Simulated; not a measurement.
**BF$_{2}$H$_{3}$Si: density, localisation and related maps**

| atom | x (Å) | y (Å) | z (Å) |
| --- | --- | --- | --- |
| F | -1.4426 | 0.8074 | -1.4627 |
| B | -0.4253 | 0.9462 | -0.6191 |
| Si | 0.3182 | -0.6252 | 0.4407 |
| F | -0.4782 | -2.0270 | 0.1051 |
| H | 0.0492 | 2.0701 | -0.5047 |
| H | 1.7791 | -0.8193 | 0.1217 |
| H | 0.1996 | -0.3522 | 1.9190 |

These are results of an electronic-structure code, RKS PBE/def2-SVP, not measurements.

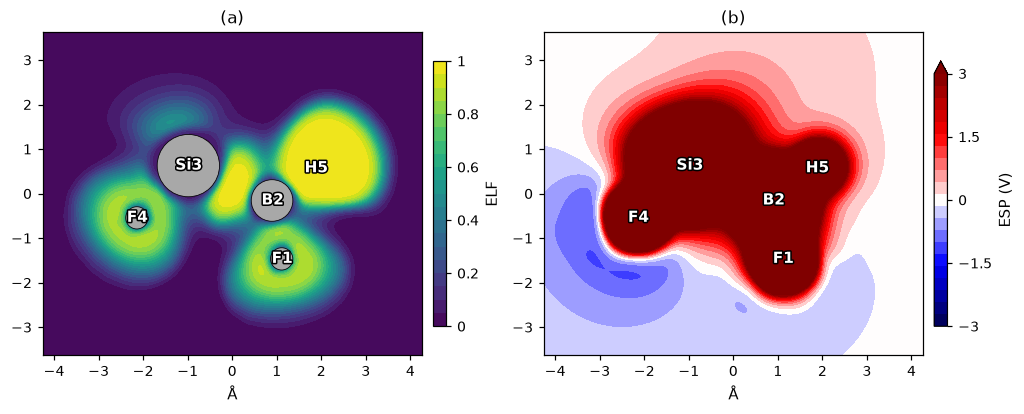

Figure 1. (a) electron localisation function; (b) electrostatic potential on the plane of atoms F1, B2 and H5. Grey discs cover the atomic cores in the ELF map.

> What does the map show?

The plane passes through F, B, Si and H nuclei. B–F (1.33 Å): the ELF peaks at about 0.85 between the atoms: a shared but strongly polarised pair. Si–F (1.65 Å): the ELF peaks at about 0.85 in the valence shell of F, 0.6 Å from its nucleus, and is about 0.50 at the midpoint. Si–B (2.04 Å): the ELF peaks at about 1 between the atoms, as expected for a covalent bond. B–H (1.23 Å): the ELF climbs to about 1 towards the hydrogen, as it does in any bond to H: a covalent bond by its length. The ELF also peaks beside F1 and F4, away from the bonds: lone-pair regions. In this plane, outside the dense part of the molecule, the potential is most negative (−1.0 V) near F4.

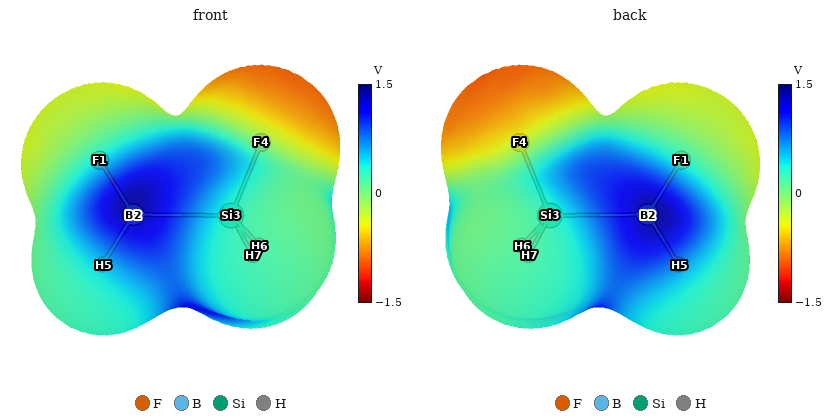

Figure 2. The electrostatic potential painted on the density surface at 0.001 e/bohr³, seen from the front and from behind; the colour scale runs from red (negative) to blue (positive).

> Which sites attract a positive test charge, and which a negative one?

A positive charge is drawn to the negative regions and a negative charge to the positive ones. The most negative region (about −0.9 V) lies over F4, the most positive (about +1.4 V) over B2.

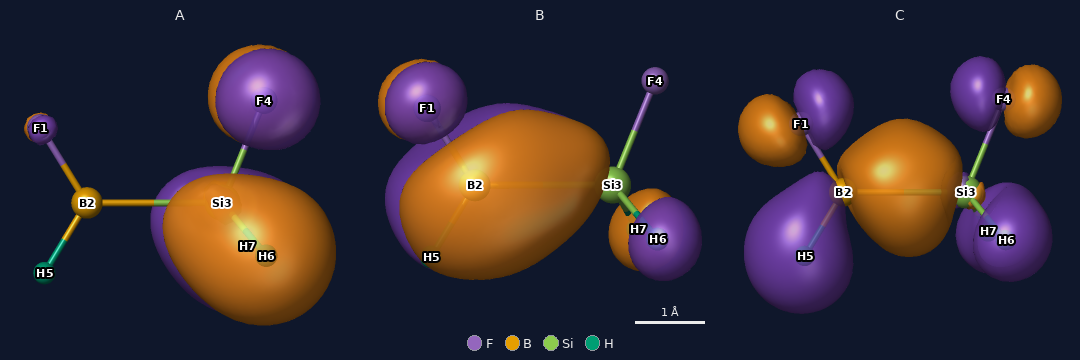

Figure 3. Three frontier orbitals at ±0.1 Å⁻³ᐟ² (orange and purple are the two phases), in no order.

> Which picture is the HOMO−1, the HOMO and the LUMO?

A is the HOMO−1 (−8.13 eV). By Hirshfeld shares it lies mainly on Si3 (about 30 %), F4 (about 30 %), H7 (about 20 %) and H6 (about 20 %). C is the HOMO (−6.85 eV). It lies mainly on B2 (about 25 %), Si3 (about 25 %), F1 (about 15 %), H5 (about 15 %) and F4 (about 10 %). B is the LUMO (−2.87 eV). It lies mainly on B2 (about 55 %) and F1 (about 15 %).

> What is the HOMO–LUMO gap?

3.98 eV between the orbital energies.

Cost: the PBE/def2-SVP relaxation behind this (7 atoms in its input) took 14 s of wall time on one thread of Arm Neoverse V1. Launch command: `dft run input.yaml --threads 1 --pin off --max-ram 2048MiB --backend cpu --events-out ev --progress --plain --runs-dir out`. The host was shared with other jobs. The program was a development build.
